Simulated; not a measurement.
# SrO: phonon dispersion

SrO, cubic, space group F4̄3m (No. 216), a = 5.539 Å. The plot shows phonons computed with PBEsol by density-functional perturbation theory on 4 × 4 × 4 wavevectors, at the computed lattice constants. Acoustic and optical branches have colours of their own.

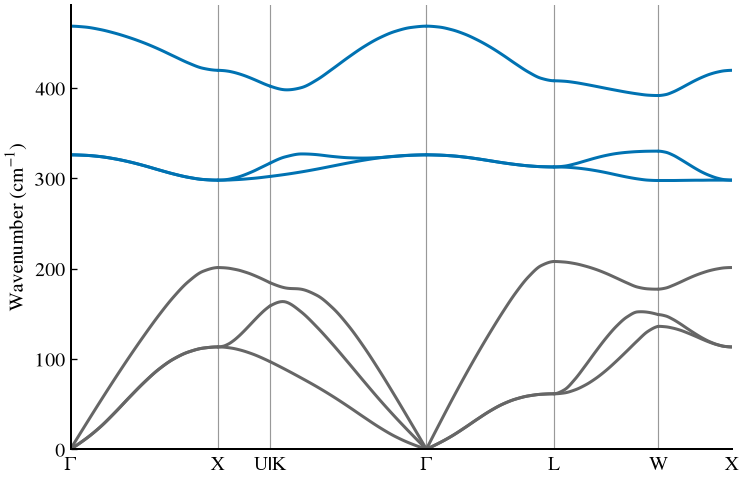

Six branches are drawn, three for each of the two atoms of the primitive cell. Between 208 and 298 cm⁻¹ there are no modes; this gap parts the acoustic from the optical branches on these lines. The zero-point energy comes to 43.5 meV per atom. The LO–TO splitting is included. It puts the highest mode at Γ, approached from X, at 468 cm⁻¹; without it all modes there would lie at 326 cm⁻¹ or below.

```
point             frequencies (cm⁻¹)
    Γ        0.0 (3×), 326 (2×), 468
    X   113 (2×), 201, 298 (2×), 420
 U, K  96.9, 159, 184, 302, 317, 402
    L  61.3 (2×), 208, 312 (2×), 408
    W   136, 149, 177, 298, 330, 392
```

This is a hypothetical crystal: its structure was drawn up for calculations, not measured.

Run time: 30 s on 4 threads of AMD EPYC 9R14 (Zen 4), shared host (DFPT phonons, PBEsol, SrO, 2 atoms, k-mesh 8×8×8, cutoff 420 eV, q-mesh 4×4×4).
